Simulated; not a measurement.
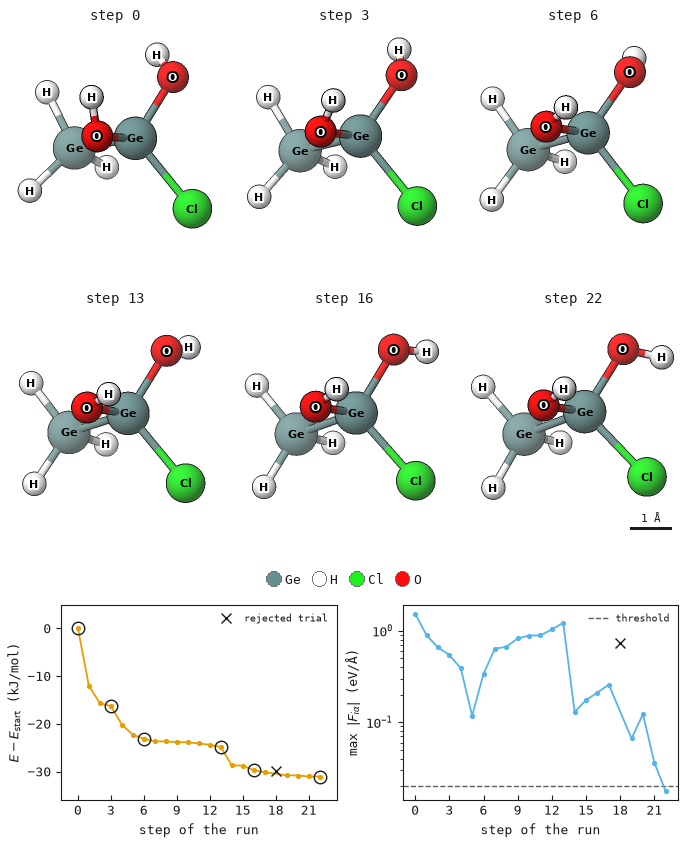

Frames of a relaxation of Ge₂H₅O₂Cl, marked on the history of the run. The picture is a ball-and-stick view, seen from a free direction.

The run prepares the start of a later molecular dynamics calculation, from a guessed geometry.

Method: RKS BLYP-D4/def2-SVP. Set-up: no spin polarisation; force threshold 0.02 eV/Å; at most 40 steps.

Describe the path.

Answer. The atom that moves furthest after the best rigid fit is an H atom (1.33 Å). Largest moves by element: H 1.33 Å, O 0.47 Å, Cl 0.38 Å, Ge 0.34 Å. Some distances before and after: Ge–Ge 2.400 → 2.452 Å, Ge–O 1.769 → 1.805 Å, H–O 1.010 → 0.979 Å, Cl–Ge 2.220 → 2.225 Å. Among the angles between lasting bonds that change: Ge–Ge–O 109.5° → 116.7°, Cl–Ge–O 109.5° → 104.9°, O–Ge–O 109.5° → 106.7°. Among other motions, groups turn about Ge–O by about 115°, Ge–O by about 70°. After 21 accepted moves (22 points after the start) the energy has fallen by 31.0 kJ/mol. Largest force component: 1.5 eV/Å at the start, 0.018 eV/Å at the end. The line search rejected the trial step at point 18 of the run, counted from 0. From step 0 to 3: an H atom moves most (0.40 Å), energy −16.3 kJ/mol. From step 3 to 6: an H atom moves most (0.28 Å), energy −6.82 kJ/mol. From step 6 to 13: an H atom moves most (0.33 Å), energy −1.73 kJ/mol. From step 13 to 16: an H atom moves most (0.36 Å), energy −4.87 kJ/mol. From step 16 to 22: an H atom moves most (0.31 Å), energy −1.34 kJ/mol.

```tsv
step	E − E(0), kJ/mol	largest force component, eV/Å	note
0	0.00	1.5346	
1	-12.05	0.8900	
2	-15.66	0.6557	
3	-16.29	0.5420	
4	-20.16	0.3901	
5	-22.29	0.1182	
6	-23.11	0.3372	
7	-23.67	0.6373	
8	-23.67	0.6655	
9	-23.82	0.8243	
10	-23.86	0.8859	
11	-24.09	0.8876	
12	-24.38	1.0318	
13	-24.84	1.2183	
14	-28.67	0.1296	
15	-28.74	0.1749	
16	-29.71	0.2113	
17	-30.14	0.2578	
18	-29.82	0.7285	rejected
19	-30.77	0.0666	
20	-30.81	0.1228	
21	-31.02	0.0363	
22	-31.05	0.0176
```

Run time: the BLYP-D4/def2-SVP relaxation behind this (10 atoms in its input) needed 39 s of wall time on 4 threads of Arm Neoverse V1, with a peak memory of 0.21 GiB. Launch command: `dft run input.yaml --threads 4 --pin off --max-ram 5120MiB --backend cpu --events-out ev --progress --plain --runs-dir out`. The host was shared, and the program was a development build.
